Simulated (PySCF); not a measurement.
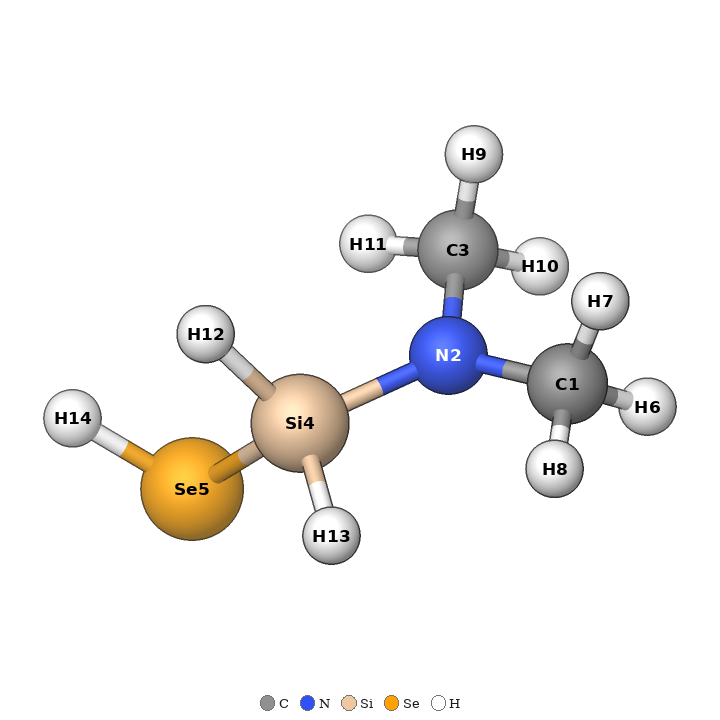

The atoms are numbered. The computed structure is the end point of a PBE0-D3(BJ)/def2-SVP optimisation. No frequency run is at hand to confirm it as a minimum.

Give the bond lengths.

```
   bond  length (Å)   order
  C1–N2       1.441  single
  C1–H6       1.106  single
  C1–H7       1.108  single
  C1–H8       1.100  single
  N2–C3       1.442  single
 N2–Si4       1.726  single
  C3–H9       1.108  single
 C3–H10       1.106  single
 C3–H11       1.101  single
Si4–Se5       2.296  single
Si4–H12       1.499  single
Si4–H13       1.491  single
Se5–H14       1.470  single
```

The PBE0-D3(BJ)/def2-SVP geometry optimisation behind this (14 atoms in its input) took 2.6 min of wall time on one thread of Arm Neoverse V1, with a peak memory of 0.59 GiB. The host was shared with other jobs, which can slow a run.
